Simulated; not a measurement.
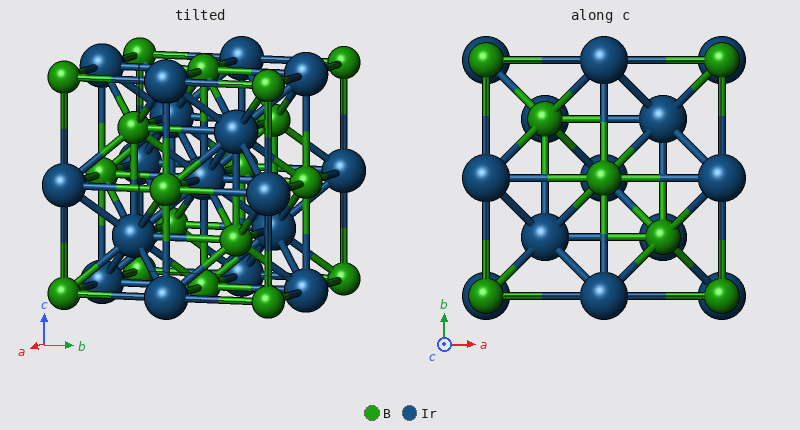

Ball-and-stick representation of a periodic structure, projected slightly off an axis and along the c axis. Thin lines show the conventional unit cell, with boundary atoms drawn in all their periodic places. Cell: a = 5.74 Å, b = 5.74 Å, c = 5.74 Å, α = 90.00°, β = 90.00°, γ = 90.00°.

Provenance: a random cell made by a generator, so it need not be a real form of the compound. Earlier steps of the study may have refined or changed the cell and positions. A calculation with the program used it as input.

> Notes on the structure:

The formula is BIr. The atoms follow space group Fd-3m (No. 227); the Bravais lattice is face-centred cubic. With Z = 8, the cell contains 8 B, 8 Ir. Counting atoms within bonding range gives coordination numbers of B 10 and Ir 14.

Run with an electronic-structure code, DFT PBE, scalar-relativistic, plane waves, PAW and these settings: cutoff 420 eV, k-points about 0.14 Å⁻¹ apart, Gaussian smearing of 0.1 eV, no spin polarisation.

> What is the electronic character?

A metal: bands cross the Fermi level.

> What charge does Bader's analysis assign to each element?

B +0.10 e; Ir -0.10 e.

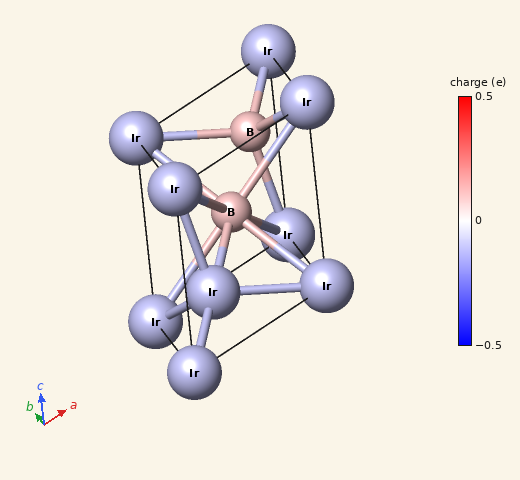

The atoms coloured by those charges. The run's cell of 4 atoms is drawn, so axes and origin can differ from the first picture.

> Is the structure relaxed at this level of theory?

Yes. All forces vanish to within 0.01 eV/Å. The pressure is 0.0 GPa, close to zero.

Timing: the PBE single point behind this (4 atoms in its input) took 47 s of wall time on one thread of Arm Neoverse V1, with a peak memory of 0.4 GiB. Launch command: `dft run input.yaml --threads 1 --pin off --max-ram 2560MiB --backend cpu --events-out ev --progress --plain --runs-dir out`. The host was shared with other jobs. The program was a development build.
